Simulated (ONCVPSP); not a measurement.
Pseudopotential generation, with input and output: Fe

Iron (Fe, Z = 26), core [Ne] 3s2, reference valence 3p6 3d6 4s2, valence charge 14. Computed at this level: ONCV potential, PW91, scalar-relativistic, made with ONCVPSP 4.0.1.

**The input**
```
# ATOM AND REFERENCE CONFIGURATION
# atsym  z   nc   nv     iexc    psfile
  Fe 26.00    4    3  -109134      upf
#
#   n    l    f
    1    0    2.00
    2    0    2.00
    2    1    6.00
    3    0    2.00
    3    1    6.00
    3    2    6.00
    4    0    2.00
#
# PSEUDOPOTENTIAL AND OPTIMIZATION
# lmax
    2
#
#   l,   rc,      ep,       ncon, nbas, qcut
    0    2.30    0.00    4    9    3.20
    1    0.80    0.00    3    6   11.20
    2    0.80    0.00    4    9   17.40
#
# LOCAL POTENTIAL
# lloc, lpopt,  rc(5),   dvloc0
    2    5    0.80    0.00
#
# VANDERBILT-KLEINMAN-BYLANDER PROJECTORs
# l, nproj, debl
    0    3    1.20
    1    2    2.70
    2    0    2.20
#
# MODEL CORE CHARGE
# icmod, fcfact, rcfact
    0    0.00    0.00
#
# LOG DERIVATIVE ANALYSIS
# epsh1, epsh2, depsh
   -4.00    5.00    0.02
#
# OUTPUT GRID
# rlmax, drl
    6.00    0.01
#
# TEST CONFIGURATIONS
# ncnf
    4
# nvcnf
#   n    l    f
    3
    3    1    6.00
    3    2    6.00
    4    0    1.00
#
    3
    3    1    6.00
    3    2    6.00
    4    0    0.00
#
    3
    3    1    6.00
    3    2    5.00
    4    0    0.00
#
    3
    3    1    6.00
    3    2    4.00
    4    0    0.00
#
```

Launched with:
```bash
oncvpsp.x < Fe.dat > Fe.out
```

**The program's output (extracts)**
```
ONCVPSP  (Optimized Norm-Conservinng Vanderbilt PSeudopotential)
scalar-relativistic version 4.0.1

#   n    l    f        energy (Ha)
    1    0    2.00    -2.5726607E+02
    2    0    2.00    -3.0131364E+01
    2    1    6.00    -2.5681001E+01
    3    0    2.00    -3.4550536E+00
    3    1    6.00    -2.2082378E+00
    3    2    6.00    -2.7854692E-01
    4    0    2.00    -1.9652782E-01

Reference configufation results
  iterations    30
  all-electron total energy (Ha)   -1.27279085D+03

Begin loop to  construct optimized pseudo wave functions
and semi-local pseudopoentials for all angular momenta

   Wellstate for l =  0  n =  5
     eigenvalue =   1.0035
     asymptotic potential =   1.5035
     half-point radius =  3.6973

   Wellstate for l =  0  n =  6
     eigenvalue =   2.2035
     asymptotic potential =   2.7035
     half-point radius =  4.0815

Calculating optimized projector #   1

 for l=   0

    Fraction of norm inside rc  0.310390
    Optimizing pswf for qcut=   3.20 a_B^-1,  ecut=   5.11 Ha
    Residual kinetic energy error=  2.19D-04 Ha

    Energy error per electron        Cutoff
         Ha          eV             Ha
         0.01000     0.27211        2.51
         0.00100     0.02721        4.10
         0.00010     0.00272        7.84
         0.00001     0.00027       38.15

Calculating optimized projector #   2

 for l=   0

    Fraction of norm inside rc  0.273041
    Optimizing pswf for qcut=   3.20 a_B^-1,  ecut=   5.11 Ha
    Residual kinetic energy error=  1.41D-03 Ha

    Energy error per electron        Cutoff
         Ha          eV             Ha
         0.01000     0.27211        4.21
         0.00100     0.02721        5.60
         0.00010     0.00272       17.91
         0.00001     0.00027       56.20

Calculating optimized projector #   3

 for l=   0

    Fraction of norm inside rc  0.145200
    Optimizing pswf for qcut=   3.20 a_B^-1,  ecut=   5.11 Ha
    Residual kinetic energy error=  1.83D-02 Ha

    Energy error per electron        Cutoff
         Ha          eV             Ha
         0.01000     0.27211        5.51
         0.00100     0.02721       10.02
         0.00010     0.00272       43.91
         0.00001     0.00027       70.42

   Wellstate for l =  1  n =  4
     eigenvalue =   0.4918
     asymptotic potential =   0.9918
     half-point radius =  2.5863

Calculating optimized projector #   1

 for l=   1

    Fraction of norm inside rc  0.483624
    Optimizing pswf for qcut=  11.20 a_B^-1,  ecut=  62.74 Ha
    Residual kinetic energy error=  3.32D-04 Ha

    Energy error per electron        Cutoff
         Ha          eV             Ha
         0.01000     0.27211       24.47
         0.00100     0.02721       52.67
         0.00010     0.00272      144.20
         0.00001     0.00027      253.26

Calculating optimized projector #   2

 for l=   1

    Fraction of norm inside rc  0.055084
    Optimizing pswf for qcut=  11.20 a_B^-1,  ecut=  62.74 Ha
    Residual kinetic energy error=  6.57D-05 Ha

    Energy error per electron        Cutoff
         Ha          eV             Ha
         0.01000     0.27211       20.29
         0.00100     0.02721       27.95
         0.00010     0.00272       58.89
         0.00001     0.00027      206.95

Calculating optimized projector #   1

 for l=   2

    Fraction of norm inside rc  0.362734
    Optimizing pswf for qcut=  17.38 a_B^-1,  ecut= 151.01 Ha
    Residual kinetic energy error=  1.54D-05 Ha

    Energy error per electron        Cutoff
         Ha          eV             Ha
         0.01000     0.27211       97.19
         0.00100     0.02721      119.76
         0.00010     0.00272      137.27
         0.00001     0.00027      179.52

Construct Vanderbilt / Kleinmman-Bylander projectors

B matrix Hermiticity error, ll=   0
   1   2    5.6349E-05
   1   3   -9.4610E-05
   2   3    6.9555E-05

  Orthonormal projector coefficients  2.0942E+01  3.9046E+00  4.1598E-01

B matrix Hermiticity error, ll=   1
   1   2    3.6137E-04

  Orthonormal projector coefficients  2.2506E+01  4.3924E+00

Pseudoatom total energy  -88.993246

Diagnostic tests using Vanderbilt-Kleinman-Bylander pseudopotentials
  1 or more projectors used as specified by nproj input data

   l    rcore       rmatch      e in        delta e   norm test  slope test

   0   2.3070073   2.3770530  -0.1965278  -0.0000005   1.0000181   0.9999512
   0   2.3070073   2.3770530   1.0034722   0.0000002   1.0001181   1.0001181
   0   2.3070073   2.3770530   2.2034722   0.0000154   1.0001747   1.0001747

   1   0.8002144   0.8245107  -2.2082378   0.0000209   1.0001672   1.0003572
   1   0.8002144   0.8245107   0.4917622   0.0002356   1.0004561   1.0004561

   2   0.8002144   0.8245107  -0.2785469   0.0000501   1.0000263   0.9999424

 Testing for bound ghosts
   n   l    E NL Schr. Eq   E Basis Diag.   E Cutoff

       0                      -11.510755     83.70  WARNING - GHOST(-)
   1   0       -0.196528       -0.191278     83.70

   2   1       -2.208217       -2.195157    239.68

 Testing for highly-localized positive-energy ghosts
       l    <radius>/rc     E Basis Diag.   E Cutoff

       0        0.365455        3.792434     83.70  WARNING - GHOST(+)

Test configuration 0

   n   l     f        eae           eps        diff
   1   0  2.0000 -257.26606670
   2   0  2.0000  -30.13136380
   2   1  6.0000  -25.68100059
   3   0  2.0000   -3.45505364
   3   1  6.0000   -2.20823782   -2.20821695    2.09D-05
   3   2  6.0000   -0.27854692   -0.27849679    5.01D-05
   4   0  2.0000   -0.19652782   -0.19652831   -4.86D-07

    Total energies and differences
      AE_ref= -1.27279085D+03  AE_tst= -1.27279085D+03  dif=  0.00D+00
      PS_ref= -8.89932462D+01  PS_tst= -8.89932462D+01  dif=  1.28D-13
      PSP excitation error= -1.28D-13

Test configuration 1

   n   l     f        eae           eps        diff
   1   0  2.0000 -257.58248166
   2   0  2.0000  -30.44072234
   2   1  6.0000  -25.99095758
   3   0  2.0000   -3.76909953
   3   1  6.0000   -2.52277375   -2.52048565    2.29D-03
   3   2  6.0000   -0.58978892   -0.58813006    1.66D-03
   4   0  1.0000   -0.45532247   -0.45590082   -5.78D-04

    Total energies and differences
      AE_ref= -1.27279085D+03  AE_tst= -1.27246776D+03  dif=  3.23D-01
      PS_ref= -8.89932462D+01  PS_tst= -8.86698906D+01  dif=  3.23D-01
      PSP excitation error= -2.73D-04

Test configuration 2

   n   l     f        eae           eps        diff
   1   0  2.0000 -257.95306940
   2   0  2.0000  -30.80078307
   2   1  6.0000  -26.35190150
   3   0  2.0000   -4.13424600
   3   1  6.0000   -2.88806918   -2.88205177    6.02D-03
   3   2  6.0000   -0.94856595   -0.94409374    4.47D-03

    Total energies and differences
      AE_ref= -1.27279085D+03  AE_tst= -1.27187052D+03  dif=  9.20D-01
      PS_ref= -8.89932462D+01  PS_tst= -8.80715813D+01  dif=  9.22D-01
      PSP excitation error= -1.34D-03

Test configuration 3

   n   l     f        eae           eps        diff
   1   0  2.0000 -258.66597657
   2   0  2.0000  -31.53689635
   2   1  6.0000  -27.08591948
   3   0  2.0000   -4.82194321
   3   1  6.0000   -3.56659296   -3.56086976    5.72D-03
   3   2  5.0000   -1.59226938   -1.58663334    5.64D-03

    Total energies and differences
      AE_ref= -1.27279085D+03  AE_tst= -1.27060904D+03  dif=  2.18D+00
      PS_ref= -8.89932462D+01  PS_tst= -8.68153078D+01  dif=  2.18D+00
      PSP excitation error=  3.86D-03

Test configuration 4

   n   l     f        eae           eps        diff
   1   0  2.0000 -259.50283346
   2   0  2.0000  -32.40398865
   2   1  6.0000  -27.95071290
   3   0  2.0000   -5.60457477
   3   1  6.0000   -4.33801015   -4.33545846    2.55D-03
   3   2  4.0000   -2.33375508   -2.32949724    4.26D-03

    Total energies and differences
      AE_ref= -1.27279085D+03  AE_tst= -1.26865360D+03  dif=  4.14D+00
      PS_ref= -8.89932462D+01  PS_tst= -8.48649581D+01  dif=  4.13D+00
      PSP excitation error=  8.96D-03
```

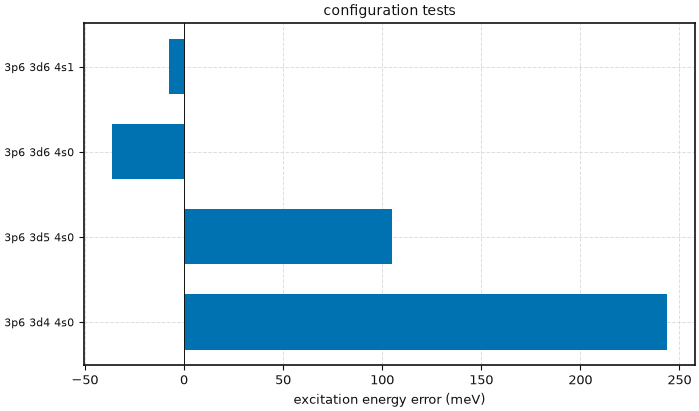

Figure 1. Errors, all-electron minus pseudo, of the energies of valence configurations relative to the unpolarised reference 3p6 3d6 4s2.

- Worst configuration: 3p6 3d4 4s0 (charge +4): the error is +244 meV on an all-electron energy of +112.58 eV relative to the reference, or 0.22 %.
- Configurations within 10 meV and within 50 meV: 1 and 2 of 4.
- Errors in meV: 3p6 3d6 4s1: -7.4; 3p6 3d6 4s0: -36; 3p6 3d5 4s0: +105; 3p6 3d4 4s0: +244. The potential isn't sound: its ghost test gives GHOST(-) flagged for s at -313.2 eV; GHOST(+) flagged for s at 103.2 eV.

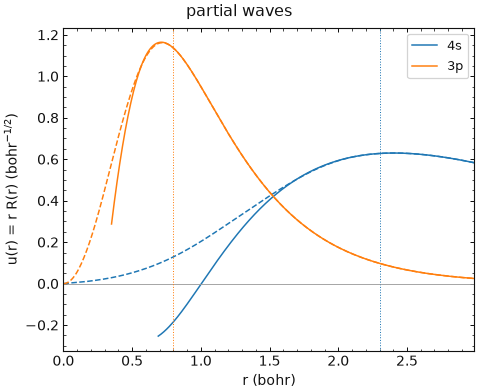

Figure 2. Partial waves u(r) = r R(r), all-electron (solid) and pseudo (dashed). Dotted lines mark the matching radii. The innermost oscillations of some all-electron curves aren't drawn. Pseudo-waves: 4s has no node; 3p has no node.

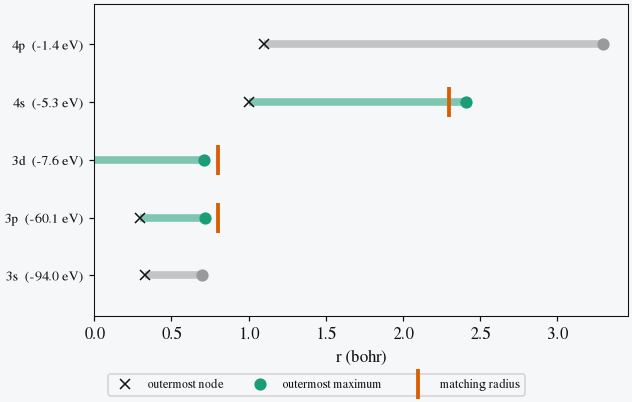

Figure 3. Outer shells of the all-electron reference atom: each bar runs from the outermost node (or the nucleus) to the outermost maximum of u(r); the tick is the radius chosen for the pseudo-wave. Shells without a tick have no pseudo-wave of their own. Levels, nodes and maxima are from ld1.x, scalar-relativistic.

- Radii against the shells: 3p: 0.80 bohr, outside the maximum; 3d: 0.80 bohr, outside the maximum; 4s: 2.30 bohr, between node and maximum.

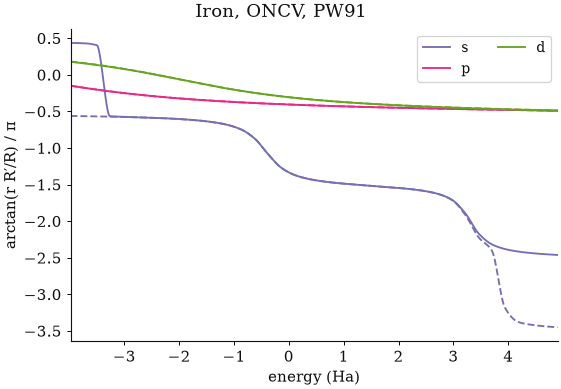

Figure 4. Unwrapped phase arctan(r R′/R) in units of π against energy, all-electron (solid) and pseudo (dashed); the pseudo phase is matched to the all-electron one at the reference energy. Here R(r) is the radial function. A near-vertical step is a level narrower than the spacing of the points behind the curves. Not drawn: f: not judged.

- Range over which the phases agree within 0.05 rad: s: between about -3.4 and 3.2 Ha; p: over the whole range drawn; d: over the whole range drawn.
- Ghost states: Going away from the reference energies, the phases part by more than π/2 in: s at about 3.8 Ha (above its reference energy, pseudo phase lower, at the flagged ghost); s at about -3.4 Ha (below its reference energy, pseudo phase lower, at the 3s core level, which only the all-electron atom has). Such a step is either a state that only one of the two atoms has or an ordinary level shifted in energy. The separate test gives: GHOST(-) flagged for s at -313.2 eV; GHOST(+) flagged for s at 103.2 eV. The bound ghosts lie below the range of the plot.

**Results in brief**

- outcome: generated, with a ghost state
- cutoffs needed: 120 Ha and 144 Ha (the cutoffs at which the residual kinetic energy of the hardest occupied pseudo-wave falls to 1 and 0.1 mHa per electron)
- ghost test: GHOST(-) flagged for s at -313.2 eV; GHOST(+) flagged for s at 103.2 eV
- largest excitation error: +244 meV (all-electron minus pseudo) for 3p6 3d4 4s0, out of 4 test configurations
- range over which the phases arctan(r R′/R) at the test radius agree within 0.05 rad (a looser test near the poles than one of phase shifts): s: between about -3.4 and 3.2 Ha; p: over the whole range computed; d: over the whole range computed; f: not judged, local potential alone
- hardware: 1 CPU thread, shared host
- wall time: 3.4 s

**Notes**

The potential has a bound ghost state, so it can't be used as it stands.
